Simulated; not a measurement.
# O on Rh(111): change of the work function

How does O on the fcc site change the work function of Rh(111) as the layer fills?

Calculated with an electronic-structure code; plane-wave DFT, PBE, built-in PAW.

## (1) Starting point

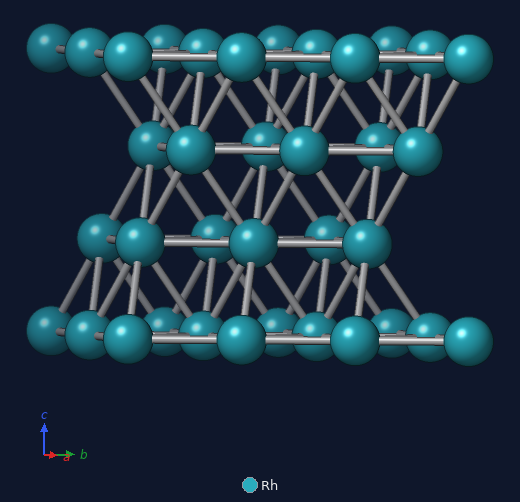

The starting structure, seen from the side, with the c axis up (rhodium blue). 2×3×1 cells are drawn. Some periodic images of atoms are drawn too.

The cell holds 4 atoms: 4 Rh. Cell: a = 2.687 Å, b = 2.687 Å, c = 24.582 Å, α = 90.0°, β = 90.0°, γ = 60.0°. Vacuum lies along c.

## (2) The clean slab

The bare slab comes first, as the zero from which every change is counted. The two lowest layers are held at bulk places and the upper ones relax. The dipole correction removes the false field that a one-sided slab makes across the periodic vacuum, so each face gets a flat vacuum level of its own.

File input.yaml:

```yaml
crystal:
  lattice:
    - [2.6870057685, 0.0, 0.0]
    - [1.3435028843, 2.3270152556, 0.0]
    - [0.0, 0.0, 24.5817930688]
  atoms:
    - { symbol: Rh, position: [0.0, 0.0, 0.3661246344] }
    - { symbol: Rh, position: [0.3333333333, 0.3333333333, 0.4553748781] }
    - { symbol: Rh, position: [0.6666666667, 0.6666666667, 0.5446251219] }
    - { symbol: Rh, position: [0.0, 0.0, 0.6338753656] }
kpoints:
  mp_grid: { grid: [12, 12, 1] }
hamiltonian:
  xc: pbe
scf:
  occupations: { method: fermi_dirac, width: 0.1 }
  convergence: { dr2_threshold: 1.0e-08 }
efield:
  axis: 3
  dipole_correction: true
  ramp_position: 0.97
  ramp_width: 0.06
relax:
  f_tol: 0.02
  max_steps: 60
  constraints: [{ sites: [0, 1] }]
output:
  write_potential: true
  write_density: true
  volumetric_format: npy
```

Launch:

```bash
dft run input.yaml --threads 4 --pin off --max-ram 6144MiB --backend cpu --events-out ev --progress --plain --runs-dir out
```

Numbers of over 12 decimals in the logs are rounded to 6 here.

The program printed:

```text
Engine: dft, x86_64-unknown-linux-gnu
Pseudopotentials: kind: paw
Pseudopotential: Rh, paw, valence charge 17, recommended cutoff 420 eV (normal), Rh.paw
Functional definition: PBE
  parameter kappa = 0.804
  parameter beta = 0.066725
  exchange = pbe_x(kappa = kappa, mu = beta*pi^2/3)
  correlation = pbe_c(beta = beta)
Crystal: 4 atoms, lattice volume = 153.703 Å³
Basis set: ecut = 420 eV, 3065 PW (Γ), exchange–correlation on 36×36×360 points (8 copies of the dense FFT grid, shifted against one another)
Bands: 41, of which v1, the nominal top of the filled ones, is band 34 counted from 1 (33 counted from 0)
Symmetry: 6 space group operations
k-points: 19 of 144 (time reversal used)
Non-local potential: Rh, projectors of the file, l = 0: 3, l = 1: 2, l = 2: 2, l = 3: 1
PAW form: soft (Blöchl's): semilocal exchange-correlation on the pseudo side does not see the compensation charge
PAW one-centre angular grid: Rh, 590 points (default); XC on 64 Gauss nodes
Initial density: superposition of atomic densities (neutral atoms: chi_scale 0, normalization atom), corrected by the library's trained network
Initial wavefunctions: pseudopotential atomic-orbital guess
Functional: x = pbe(κ = 0.804, μ = 0.219515), c = pbe(β = 0.066725)
SCF iter   1: F=—  HF=-25610.048055 eV  |F-HF|=—  |Δ(HF+E_count)|=         —  Δρ=3.00e-3  dr2=7.23e-3  ethr=1.77e-3  p=0.000 e·Å  D=2.32e-13 V/Å  ΔV_dip=-0.00 eV  dr2_dipole=1.99e-7  V_vac-E_F(+/−)=4.98/4.98 eV  ⟨swp⟩=8.3  Hψ=3723  notcnv=0  defer=3
efield: sawtooth ramp at fractional position 0.9700 (set: `efield.ramp_position`, or a place that a band, a saddle search or an elastic batch's reference lends), width 0.0600; the density the first Hamiltonian is built on has a dipole p = 0.000 e·Å; the dipole correction subtracts the counter field D = 2.32e-13 V/Å, which shifts the + side's vacuum level by -0.00 eV against the − side's; the planar-averaged density in the ramp window peaks in size at 3.7e-6 e/Å³
preconditioner: auto → LDOS  [metal: Δε(μ)=0.005 eV  Ē_g=5.586 eV  σ=0.100 eV  W_gap=0.01  n_scr=18 (ndim 8)  ℏωp=18.0 eV  f_vac=0.588  D(μ)=6.30/eV (n_scr^D=38)  β→1.0]
SCF iter   2: F=—  HF=-25610.050247 eV  |F-HF|=—  |Δ(HF+E_count)|=   2.19e-3  Δρ=1.42e-3  dr2=2.83e-3  ethr=1.06e-5  p=0.000 e·Å  D=2.16e-5 V/Å  ΔV_dip=-0.00 eV  dr2_dipole=2.85e-7  V_vac-E_F(+/−)=5.18/5.18 eV  ⟨swp⟩=3.2  Hψ=1977  notcnv=0  defer=5
SCF iter   3: F=—  HF=-25610.049786 eV  |F-HF|=—  |Δ(HF+E_count)|=   4.61e-4  Δρ=6.39e-4  dr2=1.01e-3  ethr=4.16e-6  p=0.000 e·Å  D=7.89e-6 V/Å  ΔV_dip=-0.00 eV  dr2_dipole=2.54e-8  V_vac-E_F(+/−)=5.16/5.16 eV  ⟨swp⟩=3.1  Hψ=1661  notcnv=0  defer=5
SCF iter   4: F=—  HF=-25610.049605 eV  |F-HF|=—  |Δ(HF+E_count)|=   1.82e-4  Δρ=2.42e-4  dr2=8.22e-5  ethr=1.49e-6  p=0.000 e·Å  D=4.70e-6 V/Å  ΔV_dip=-0.00 eV  dr2_dipole=6.12e-10  V_vac-E_F(+/−)=5.17/5.17 eV  ⟨swp⟩=2.0  Hψ=1119  notcnv=0  defer=5
SCF iter   5: F=—  HF=-25610.049588 eV  |F-HF|=—  |Δ(HF+E_count)|=   1.72e-5  Δρ=6.96e-5  dr2=8.04e-6  ethr=1.21e-7  p=0.000 e·Å  D=3.22e-6 V/Å  ΔV_dip=-0.00 eV  dr2_dipole=2.91e-10  V_vac-E_F(+/−)=5.17/5.17 eV  ⟨swp⟩=2.6  Hψ=1459  notcnv=0  defer=5
SCF iter   6: F=—  HF=-25610.049590 eV  |F-HF|=—  |Δ(HF+E_count)|=   2.33e-6  Δρ=1.34e-5  dr2=5.19e-7  ethr=1.18e-8  p=0.000 e·Å  D=1.21e-6 V/Å  ΔV_dip=-0.00 eV  dr2_dipole=1.81e-11  V_vac-E_F(+/−)=5.17/5.17 eV  ⟨swp⟩=2.1  Hψ=1256  notcnv=0  defer=5
SCF iter   7: F=—  HF=-25610.049590 eV  |F-HF|=—  |Δ(HF+E_count)|=   2.80e-7  Δρ=5.15e-6  dr2=1.24e-7  ethr=7.63e-10  p=0.000 e·Å  D=5.79e-7 V/Å  ΔV_dip=-0.00 eV  dr2_dipole=1.42e-12  V_vac-E_F(+/−)=5.17/5.17 eV  ⟨swp⟩=3.3  Hψ=1700  notcnv=0  defer=5
SCF iter   8: F=—  HF=-25610.049590 eV  |F-HF|=—  |Δ(HF+E_count)|=   5.14e-8  Δρ=1.83e-6  dr2=1.42e-8  ethr=1.82e-10  p=0.000 e·Å  D=2.15e-7 V/Å  ΔV_dip=-0.00 eV  dr2_dipole=3.50e-12  V_vac-E_F(+/−)=5.17/5.17 eV  ⟨swp⟩=2.1  Hψ=974  notcnv=0  defer=5
SCF iter   9: F=-25610.049590 eV  HF=-25610.049590 eV  |F-HF|=2.97e-9  |Δ(HF+E_count)|=   5.37e-9  Δρ=5.58e-7  dr2=7.87e-10  ethr=1.47e-11  p=0.000 e·Å  D=8.29e-8 V/Å  ΔV_dip=-0.00 eV  dr2_dipole=5.64e-13  V_vac-E_F(+/−)=5.17/5.17 eV  ⟨swp⟩=9.8  Hψ=5471  notcnv=0
SCF 1 converged in 9 iterations: F = -25610.049590 eV  dr2 = 7.87e-10
  greatest PAW one-centre occupation: 1.000 electrons in one spin orbital (limit 2), on the Rh atom at site 2 (counted from 0), in its partial waves of l = 0
relax step   1: F+E_penalty+E_count = -25610.04959025 eV  Δ(F+E_penalty+E_count) = +0.000e0 eV  max|allowed force component| = 3.499e-2 eV/Å  Δτ_max = 0.0000 Å  (9 SCF iters, accepted)
Initial density: handed on by an earlier stage of this run
Initial wavefunctions: those handed on with the density
iter 1 solved again at ethr=2.02e-5 eV; its pass at ethr=3.10e-3 eV (dr2=1.37e-2 eV) is discarded
SCF iter   1: F=—  HF=-25610.049961 eV  |F-HF|=—  |Δ(HF+E_count)|=         —  Δρ=1.41e-3  dr2=1.32e-2  ethr=2.02e-5  p=-0.000 e·Å  D=-2.02e-8 V/Å  ΔV_dip=0.00 eV  dr2_dipole=4.55e-3  V_vac-E_F(+/−)=5.17/5.17 eV  ⟨swp⟩=1.3  Hψ=2099  notcnv=0  defer=5
efield: sawtooth ramp at fractional position 0.9700 (set: `efield.ramp_position`, or a place that a band, a saddle search or an elastic batch's reference lends), width 0.0600; the density the first Hamiltonian is built on has a dipole p = -0.000 e·Å; the dipole correction subtracts the counter field D = -2.02e-8 V/Å, which shifts the + side's vacuum level by +0.00 eV against the − side's; the planar-averaged density in the ramp window peaks in size at 1.1e-6 e/Å³
preconditioner: auto → LDOS  [metal: Δε(μ)=0.011 eV  Ē_g=5.583 eV  σ=0.100 eV  W_gap=0.03  n_scr=18 (ndim 8)  ℏωp=18.0 eV  f_vac=0.589  D(μ)=6.28/eV (n_scr^D=38)  β→1.0]
SCF iter   2: F=—  HF=-25610.049815 eV  |F-HF|=—  |Δ(HF+E_count)|=   1.46e-4  Δρ=5.73e-4  dr2=4.48e-4  ethr=1.95e-5  p=-0.000 e·Å  D=-7.30e-5 V/Å  ΔV_dip=0.00 eV  dr2_dipole=6.03e-5  V_vac-E_F(+/−)=5.17/5.17 eV  ⟨swp⟩=1.3  Hψ=785  notcnv=0  defer=5
SCF iter   3: F=—  HF=-25610.049726 eV  |F-HF|=—  |Δ(HF+E_count)|=   8.93e-5  Δρ=3.44e-4  dr2=2.78e-4  ethr=6.58e-7  p=0.000 e·Å  D=3.36e-4 V/Å  ΔV_dip=-0.01 eV  dr2_dipole=5.68e-5  V_vac-E_F(+/−)=5.16/5.17 eV  ⟨swp⟩=3.8  Hψ=1937  notcnv=0  defer=5
SCF iter   4: F=—  HF=-25610.049683 eV  |F-HF|=—  |Δ(HF+E_count)|=   4.21e-5  Δρ=4.06e-5  dr2=4.96e-6  ethr=4.09e-7  p=0.000 e·Å  D=1.14e-4 V/Å  ΔV_dip=-0.00 eV  dr2_dipole=1.05e-8  V_vac-E_F(+/−)=5.17/5.17 eV  ⟨swp⟩=2.0  Hψ=1120  notcnv=0  defer=5
SCF iter   5: F=—  HF=-25610.049673 eV  |F-HF|=—  |Δ(HF+E_count)|=   1.00e-5  Δρ=1.60e-5  dr2=7.23e-7  ethr=7.30e-9  p=0.000 e·Å  D=1.16e-4 V/Å  ΔV_dip=-0.00 eV  dr2_dipole=1.36e-8  V_vac-E_F(+/−)=5.17/5.17 eV  ⟨swp⟩=3.6  Hψ=1778  notcnv=0  defer=5
SCF iter   6: F=—  HF=-25610.049674 eV  |F-HF|=—  |Δ(HF+E_count)|=   4.90e-7  Δρ=5.88e-6  dr2=1.11e-7  ethr=1.06e-9  p=0.000 e·Å  D=1.19e-4 V/Å  ΔV_dip=-0.00 eV  dr2_dipole=8.83e-9  V_vac-E_F(+/−)=5.17/5.17 eV  ⟨swp⟩=2.1  Hψ=1045  notcnv=0  defer=5
SCF iter   7: F=-25610.049674 eV  HF=-25610.049674 eV  |F-HF|=3.73e-8  |Δ(HF+E_count)|=   1.27e-7  Δρ=1.68e-6  dr2=5.89e-9  ethr=1.47e-11  p=0.000 e·Å  D=1.18e-4 V/Å  ΔV_dip=-0.00 eV  dr2_dipole=1.45e-11  V_vac-E_F(+/−)=5.17/5.17 eV  ⟨swp⟩=8.8  Hψ=6147  notcnv=0
SCF 2 converged in 7 iterations: F = -25610.049674 eV  dr2 = 5.89e-9
relax step   2: F+E_penalty+E_count = -25610.04967410 eV  Δ(F+E_penalty+E_count) = -8.384e-5 eV  max|allowed force component| = 2.244e-2 eV/Å  Δτ_max = 0.0127 Å  (7 SCF iters, accepted)
SCF iter   1: F=—  HF=-25610.049752 eV  |F-HF|=—  |Δ(HF+E_count)|=         —  Δρ=5.17e-4  dr2=1.81e-3  ethr=2.64e-5  p=0.000 e·Å  D=1.18e-4 V/Å  ΔV_dip=-0.00 eV  dr2_dipole=6.21e-4  V_vac-E_F(+/−)=5.17/5.17 eV  ⟨swp⟩=2.1  Hψ=1239  notcnv=0  defer=5
efield: sawtooth ramp at fractional position 0.9700 (set: `efield.ramp_position`, or a place that a band, a saddle search or an elastic batch's reference lends), width 0.0600; the density the first Hamiltonian is built on has a dipole p = 0.000 e·Å; the dipole correction subtracts the counter field D = 1.18e-4 V/Å, which shifts the + side's vacuum level by -0.00 eV against the − side's; the planar-averaged density in the ramp window peaks in size at 9.0e-7 e/Å³
preconditioner: auto → LDOS  [metal: Δε(μ)=0.011 eV  Ē_g=5.578 eV  σ=0.100 eV  W_gap=0.03  n_scr=18 (ndim 8)  ℏωp=18.0 eV  f_vac=0.589  D(μ)=6.28/eV (n_scr^D=38)  β→1.0]
SCF iter   2: F=—  HF=-25610.049735 eV  |F-HF|=—  |Δ(HF+E_count)|=   1.72e-5  Δρ=1.96e-4  dr2=5.12e-5  ethr=2.66e-6  p=0.000 e·Å  D=1.57e-4 V/Å  ΔV_dip=-0.00 eV  dr2_dipole=7.86e-6  V_vac-E_F(+/−)=5.17/5.17 eV  ⟨swp⟩=1.2  Hψ=936  notcnv=0  defer=5
SCF iter   3: F=—  HF=-25610.049720 eV  |F-HF|=—  |Δ(HF+E_count)|=   1.54e-5  Δρ=1.13e-4  dr2=3.33e-5  ethr=7.52e-8  p=0.000 e·Å  D=2.75e-6 V/Å  ΔV_dip=-0.00 eV  dr2_dipole=7.50e-6  V_vac-E_F(+/−)=5.17/5.17 eV  ⟨swp⟩=3.4  Hψ=1734  notcnv=0  defer=5
SCF iter   4: F=—  HF=-25610.049714 eV  |F-HF|=—  |Δ(HF+E_count)|=   5.99e-6  Δρ=1.39e-5  dr2=6.44e-7  ethr=4.89e-8  p=0.000 e·Å  D=7.60e-5 V/Å  ΔV_dip=-0.00 eV  dr2_dipole=1.25e-8  V_vac-E_F(+/−)=5.17/5.17 eV  ⟨swp⟩=2.0  Hψ=1111  notcnv=0  defer=5
SCF iter   5: F=—  HF=-25610.049722 eV  |F-HF|=—  |Δ(HF+E_count)|=   7.88e-6  Δρ=5.63e-6  dr2=9.32e-8  ethr=9.48e-10  p=0.000 e·Å  D=7.48e-5 V/Å  ΔV_dip=-0.00 eV  dr2_dipole=3.86e-9  V_vac-E_F(+/−)=5.17/5.17 eV  ⟨swp⟩=3.6  Hψ=1647  notcnv=0  defer=5
SCF iter   6: F=—  HF=-25610.049722 eV  |F-HF|=—  |Δ(HF+E_count)|=   1.30e-7  Δρ=1.95e-6  dr2=1.18e-8  ethr=1.37e-10  p=0.000 e·Å  D=7.30e-5 V/Å  ΔV_dip=-0.00 eV  dr2_dipole=7.76e-10  V_vac-E_F(+/−)=5.17/5.17 eV  ⟨swp⟩=2.2  Hψ=1084  notcnv=0  defer=5
SCF iter   7: F=-25610.049722 eV  HF=-25610.049722 eV  |F-HF|=9.61e-9  |Δ(HF+E_count)|=   1.96e-8  Δρ=6.12e-7  dr2=1.00e-9  ethr=1.47e-11  p=0.000 e·Å  D=7.30e-5 V/Å  ΔV_dip=-0.00 eV  dr2_dipole=4.94e-13  V_vac-E_F(+/−)=5.17/5.17 eV  ⟨swp⟩=9.8  Hψ=5442  notcnv=0
SCF 3 converged in 7 iterations: F = -25610.049722 eV  dr2 = 1.00e-9
relax step   3: F+E_penalty+E_count = -25610.04972167 eV  Δ(F+E_penalty+E_count) = -4.757e-5 eV  max|allowed force component| = 3.972e-4 eV/Å  Δτ_max = 0.0047 Å  (7 SCF iters, accepted)
NSCF: frozen V_eff on 19 k-points
the band table was solved once a step of the walk had ended and its energy, with any forces and stress, was formed, with the checks that follow a solve (3905 applications of the Hamiltonian). They found nothing against the state; the energy, forces and stress were not computed again (output.eigenvalues in the input reference)
WARN: The output density's exchange-correlation potential varies sharply where the density is thin. Do not read a vacuum level from v_tot or v_xc, or from such a field of the output density. On a cell that repeats whose density bears no net charge and no dipole along the vacuum's axis use v_es (v_loc + v_h of the components); under efield.dipole_correction with no amplitude use v_es + v_field, which holds any externa [...]
SCF converged after 7 iterations
Free energy (F): -25610.049722 eV
Harris-Foulkes:  -25610.049722 eV  (|F-HF|=9.61e-9)
Internal energy: -25609.837670 eV  (E = F + TS)
E sigma→0 (E₀):  -25609.943696 eV
Entropy (-TS):   -0.212052 eV (-53.013 meV/atom)
Fermi energy:    4.706112 eV
Dipole field:    D = 0.000072 V/Å  (p = 0.000061 e·Å, saw-weighted, corrected)
Work function:   Φ+ = 5.1674 eV   Φ− = 5.1692 eV
Levels:          The Fermi level and band energies are counted from a zero that moves with the ramp; work functions are not
--- Per-component energies (eV) ---
  E_band       = -1526.571699
  E_kinetic    = 2290.090188
  E_local      = -122491.004430  (includes V_loc(G=0)·N_el)
  E_nonlocal   = 1421.302649
  E_hartree    = 59724.728139
  E_xc         = -884.908046
  E_vxc        = -1110.509522  (∫ρ·V_xc dr)
  E_paw        = -14348.611590  (= ΣΔE_a)
  E_vpaw       = -1085.912724  (= ΣTr[D̂ρ^β])
  E_aug_tail   = 0.003404  (compensation charges beyond the density's cutoff)
  E_efield     = 0.000000  (sawtooth field / dipole correction)
  E_vefield    = 0.000014  (∫n·V_field dr)
  E_ewald      = 48678.562015
  E_smearing   = -0.212052  (= −TS)
  E_closure    = 0.000000  (closes the sum)
  Σ components = -25610.049722   (vs F -25610.049722, Δ=0.00e0)
--- Forces (eV/Å), atoms counted from 1 ---
  atom   1  Rh    -0.00000000     0.00000000     0.03097931
  atom   2  Rh     0.00000000    -0.00000000    -0.03084746
  atom   3  Rh    -0.00000000     0.00000000    -0.00039719
  atom   4  Rh     0.00000000    -0.00000000     0.00027316
  max |Σ_I F_I| component: 7.81e-6 eV/Å
--- Band table (eV; the first three rows and the last of 19) ---
  k-point 0: bands = [... 30 lower, 2.7526, 3.6994, 3.6994, 3.9980, 3.9980, 4.7099, 4.7099, 4.8205, ... 3 higher]
  k-point 1: bands = [... 30 lower, 2.5536, 3.5756, 3.5774, 3.8488, 4.0260, 4.1381, 4.5315, 4.7073, ... 3 higher]
  k-point 2: bands = [... 30 lower, 2.9651, 3.0842, 3.3252, 3.5013, 3.8110, 4.0323, 4.6964, 5.0882, ... 3 higher]
  k-point 18: bands = [... 30 lower, 3.6443, 3.6486, 4.5244, 4.8653, 4.9521, 4.9529, 11.6585, 11.8523, ... 3 higher]
--- Relaxed structure (3 steps of the walk, 3 accepted, 0 SCFs on fresh bases) ---
  F+E_penalty+E_count = -25610.04972167 eV   max|allowed force component| = 3.972e-4 eV/Å
  atoms:
    - { symbol: Rh, position: [0.0, 0.0, 0.3661246344] }
    - { symbol: Rh, position: [0.333333, 0.333333, 0.455375] }
    - { symbol: Rh, position: [0.666667, 0.666667, 0.544472] }
    - { symbol: Rh, position: [0, 0, 0.633551] }
```

Wall time 6.6 s (4 threads of Intel Xeon Platinum 8488C (Sapphire Rapids), shared host); peak memory 0.54 GiB.

Step by step:

| step | energy less that of the first step (eV) | largest force component (eV/Å) |
| --- | --- | --- |
| 1 | 0.0000 | 0.0350 |
| 2 | -0.0001 | 0.0224 |
| 3 | -0.0001 | 0.0004 |

Forces are held to the 6 operations that the run works with; a distortion that breaks them can't arise in this run.

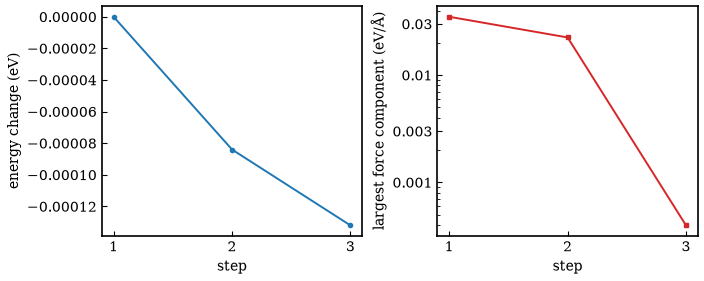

Energy and largest force along the relaxation.

This step gave:

- energy at zero smearing: -25609.9437 eV
- work function, upper face: 5.167 eV
- dipole along the normal: 6.11e-5 e·Å

Running mean over 2.194 Å of the planar mean; the ramp of the sawtooth is left out. The electron's electrostatic potential energy less the Fermi level by z:

| z (Å) | electron's electrostatic potential energy less the Fermi level (eV) |
| --- | --- |
| 4 | 5.17 |
| 5 | 5.16 |
| 6 | 5.10 |
| 7 | 4.16 |
| 8 | -5.57 |
| 9 | -12.7 |
| 10 | -13.1 |
| 11 | -13.2 |
| 12 | -13.3 |
| 13 | -13.3 |
| 14 | -13.2 |
| 15 | -13.0 |
| 16 | -11.5 |
| 17 | 0.143 |
| 18 | 4.85 |
| 19 | 5.14 |
| 20 | 5.17 |
| 21 | 5.17 |

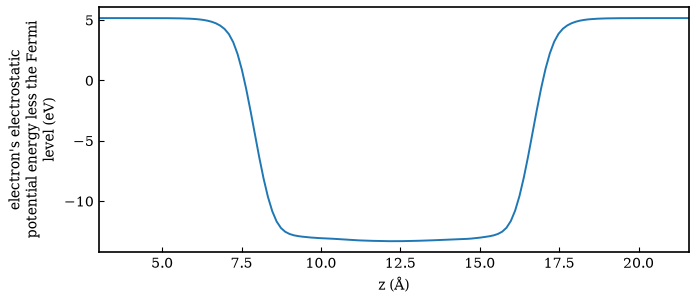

Electron's electrostatic potential energy less the Fermi level against z.

The relaxation took 3 steps and lowered the energy by 1.3e-4 eV; the largest force on the free atoms ends at 4.0e-4 eV/Å.

The work function of the upper face is 5.17 eV.

(Continued in part 2 of 3.)

[Logs are printed without paths, hosts, clocks, repeated set-up lines and the standing remarks that a program may print on its own settings, such as how far it seeks lower states.]

[Hosts, paths, dates, database ids (printed as entryN), source tags and the programs' standing remarks are cut or masked in the printed files.]

[Maps of the electrostatic potential energy from the program leave out the sawtooth potential of an applied field or a dipole correction, so their vacuum need not be flat; planar profiles and work functions include it.]
